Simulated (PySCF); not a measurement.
C$_{4}$O$_{4}$, charge −2, SMILES `O=C1C(=O)C([O-])=C1[O-]`.

Method: CAM-B3LYP/def2-SVPD; geometry: GFN2-xTB; program: PySCF. The highest occupied orbitals have positive energy: in the gas phase this ion holds its electrons only through the finite basis. This is a single-reference result, which may miss multireference character in this system. No frequency check shows the geometry to be a minimum.

Input

```python
import numpy as np
from pyscf import gto, scf, dft
from pyscf.scf import atom_ks, atom_hf
from scipy.linalg import block_diag

def solve(mol, dm0=None, hcore=None):
    mf = (dft.UKS if mol.spin else dft.RKS)(mol, xc='camb3lyp')
    mf.grids.level = 3
    mf = mf.density_fit(auxbasis='def2-universal-jkfit')
    mf.conv_tol, mf.max_cycle = 1e-8, 80
    if hcore is not None:
        mf.get_hcore = lambda *args: hcore
    mf.kernel(dm0)
    if not mf.converged:
        mf = mf.newton().run(mf.mo_coeff, mf.mo_occ, max_cycle=30)
    assert mf.converged, 'SCF not converged'
    return mf

mol = gto.M(atom='''
O      1.62627     1.62639     0.00000
C      0.73304     0.73313     0.00000
C     -0.73311     0.73305     0.00000
O     -1.62644     1.62621     0.00000
C     -0.73302    -0.73311     0.00000
O     -1.62626    -1.62638     0.00000
C      0.73313    -0.73302     0.00000
O      1.62639    -1.62626     0.00000
''', basis='def2-svpd', charge=-2, spin=0, verbose=4)
mf = solve(mol)
out = dict(e0=mf.e_tot, dm0=mf.make_rdm1(), c=mf.mo_coeff, occ=mf.mo_occ, eps=mf.mo_energy)
for name, dq, spin in [('cation', 1, 1)]:
    ion = mol.copy().set(charge=mol.charge + dq, spin=spin).build()
    mi = solve(ion)
    if spin and dq > 0 and mol.nao < 130:
        c, _, stable, _ = mi.stability(return_status=True)
        if not stable:
            mi = solve(ion, mi.make_rdm1(c, mi.mo_occ))
    print(name, 'vertical energy change / eV', (mi.e_tot - mf.e_tot) * 27.211386)
    out.update({'e_' + name: mi.e_tot, 'dm_' + name: mi.make_rdm1(), 's2_' + name: mi.spin_square()[0], 'eps_' + name: mi.mo_energy, 'occ_' + name: mi.mo_occ})
# spherically averaged free atoms, for the promolecule
atm = atom_ks.get_atm_nrks(mol, xc='camb3lyp')
pro = block_diag(*[(atm[a[0]][2] * atm[a[0]][3]) @ atm[a[0]][2].T for a in mol._atom])
np.savez('result.npz', pro=pro, **out)
```

Launched as:

```sh
OMP_NUM_THREADS=1 python input.py
```

The run took 33 s on 1 thread of Intel(R) Xeon(R) 6975P-C (Granite Rapids) (shared host), peak memory 0.81 GiB.

Partitions, critical points and surface values were worked out afterwards from this run's density.

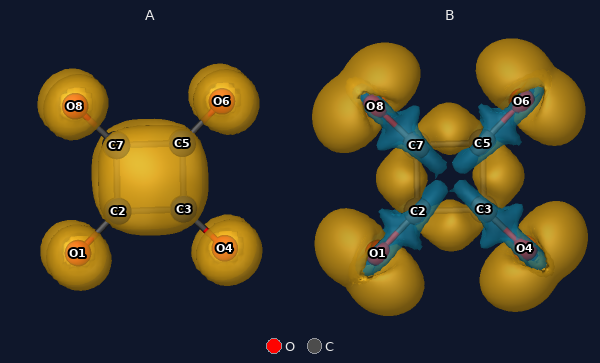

The Fukui function f⁻ from two separate SCF calculations and the density of the HOMO, at ±0.01 e/Å³ (yellow positive, teal negative).

Which panel is which, and how good is the frozen-orbital picture?

B is f⁻ (it has negative regions), A the HOMO density. The HOMO lies on O1, O4, O6 and O8 (15 % each) and C2, C3, C5 and C7 (10 % each); f⁻ (Hirshfeld-condensed) is largest on O1, O4, O6 and O8 (0.18 each); the vertical detachment energy is −1.10 eV (the stability of the anion's solution wasn't checked). Relaxation shifts 11 % of the electron between atoms. The orbital energy is 2.21 eV.
